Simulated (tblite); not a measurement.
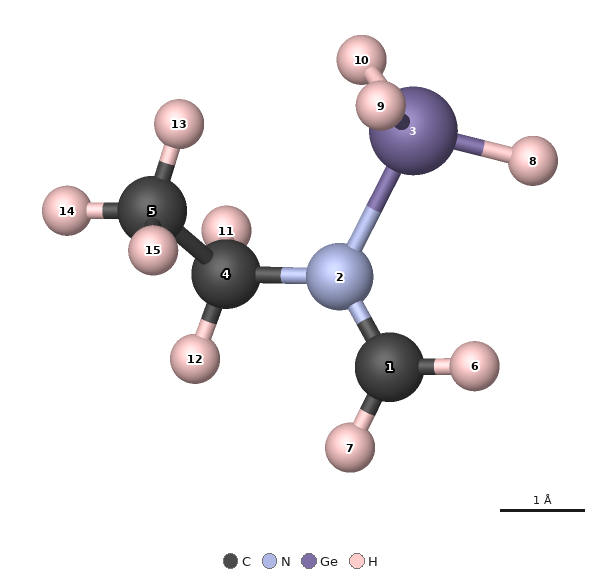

Figure 1. The structure (ball-and-stick view, seen at a tilt; atoms are numbered from 1 in the order of the input). Sticks mark near contacts.

**Run report: C$_{3}$H$_{10}$GeN (charge +1), dissociation calculation**

The run: dissociation calculation of C$_{3}$H$_{10}$GeN, charge +1, SMILES C=[N+]([GeH3])CC. Method and program: IPEA1-xTB, U-SCC (tblite 0.8.0).

The geometry comes from this level: GFN2-xTB.

**Input (calc.py)**
```python
# IPEA1-xTB bond snapping energies
import json
import numpy as np
from tblite.interface import Calculator
from rdkit import Chem

mol = Chem.MolFromMolFile("molecule.sdf", removeHs=False, sanitize=False)
symbols = [a.GetSymbol() for a in mol.GetAtoms()]
numbers = np.array([a.GetAtomicNum() for a in mol.GetAtoms()])
positions = mol.GetConformer().GetPositions() / 0.52917721

def run(atoms, charge, uhf):
    tb = Calculator("IPEA1-xTB", numbers[atoms], positions[atoms], charge=charge, uhf=uhf)
    tb.set("verbosity", 0)
    tb.add("spin-polarization", 1.0)
    return tb.singlepoint()

wfn = run(list(range(len(numbers))), 1, 0)
a, b = [0, 1, 2, 3, 5, 6, 7, 8, 9, 10, 11], [4, 12, 13, 14]  # atoms on either side of the bond
channels = [[1, 1, 0, 1], [0, 0, 1, 0], [-1, 1, 2, 1]]  # charge and unpaired electrons of a, then of b
print(f"whole molecule: E = {wfn.get('energy'):.8f} Eh")
print("fragment a:", " ".join(symbols[i] for i in a), "  fragment b:", " ".join(symbols[i] for i in b))
de = []
for qa, na, qb, nb in channels:
    ea, eb = run(a, qa, na).get("energy"), run(b, qb, nb).get("energy")
    de.append(float(ea + eb - wfn.get("energy")))
    print(f"a({qa:+d}, {na}) + b({qb:+d}, {nb}): E(a) = {ea:.6f}, E(b) = {eb:.6f} Eh, snapping energy {de[-1] * 627.5095:.3f} kcal/mol")
out = {k: np.asarray(wfn.get(k)).tolist() for k in ("energy", "gradient", "charges", "dipole", "orbital-energies", "orbital-occupations")}
out.update(symbols=symbols, positions=(positions * 0.529177210903).tolist(), snap=de)
json.dump(out, open("results.json", "w"))
```

**File molecule.sdf**
```

     RDKit          3D

 15 14  0  0  0  0  0  0  0  0999 V2000
   -1.7826   -0.6578    0.2054 C   0  0  0  0  0  0  0  0  0  0  0  0
   -0.5868   -0.2667    0.3129 N   0  0  0  0  0  0  0  0  0  0  0  0
   -0.1403    1.4006    1.2966 Ge  0  0  0  0  0  4  0  0  0  0  0  0
    0.5058   -0.9812   -0.3023 C   0  0  0  0  0  0  0  0  0  0  0  0
    1.2403   -0.0768   -1.2853 C   0  0  0  0  0  0  0  0  0  0  0  0
   -2.5806   -0.0931    0.6721 H   0  0  0  0  0  0  0  0  0  0  0  0
   -2.0477   -1.5549   -0.3455 H   0  0  0  0  0  0  0  0  0  0  0  0
   -1.2537    1.4590    2.2868 H   0  0  0  0  0  0  0  0  0  0  0  0
   -0.1859    2.4359    0.2248 H   0  0  0  0  0  0  0  0  0  0  0  0
    1.2103    1.0738    1.8383 H   0  0  0  0  0  0  0  0  0  0  0  0
    1.1924   -1.2795    0.4973 H   0  0  0  0  0  0  0  0  0  0  0  0
    0.1377   -1.8795   -0.8048 H   0  0  0  0  0  0  0  0  0  0  0  0
    1.6737    0.7888   -0.7790 H   0  0  0  0  0  0  0  0  0  0  0  0
    2.0489   -0.6356   -1.7484 H   0  0  0  0  0  0  0  0  0  0  0  0
    0.5684    0.2670   -2.0689 H   0  0  0  0  0  0  0  0  0  0  0  0
  2  1  2  0
  3  2  1  0
  4  2  1  0
  5  4  1  0
  6  1  1  0
  7  1  1  0
  8  3  1  0
  9  3  1  0
 10  3  1  0
 11  4  1  0
 12  4  1  0
 13  5  1  0
 14  5  1  0
 15  5  1  0
M  CHG  1   2   1
M  END
$$$$
```

Run on 1 thread of AMD EPYC (Zen 3), 189 GiB of memory available, shared host.

Run as:
```bash
python calc.py
```

**Output**
```
whole molecule: E = -18.49959236 Eh
fragment a: C N Ge C H H H H H H H   fragment b: C H H H
a(+1, 1) + b(+0, 1): E(a) = -14.247003, E(b) = -3.967962 Eh, snapping energy 178.606 kcal/mol
a(+0, 0) + b(+1, 0): E(a) = -14.712087, E(b) = -3.412886 Eh, snapping energy 235.077 kcal/mol
a(-1, 1) + b(+2, 1): E(a) = -14.882286, E(b) = -2.404934 Eh, snapping energy 760.775 kcal/mol
```

**Results in brief**

- outcome: converged
- total energy: −18.499592 hartree
- basis functions: 49
- largest force: 0.621 eV/Å
- HOMO: −17.64 eV
- LUMO: −12.21 eV
- wall time: 0.61 s
- peak memory: 0.069 GiB
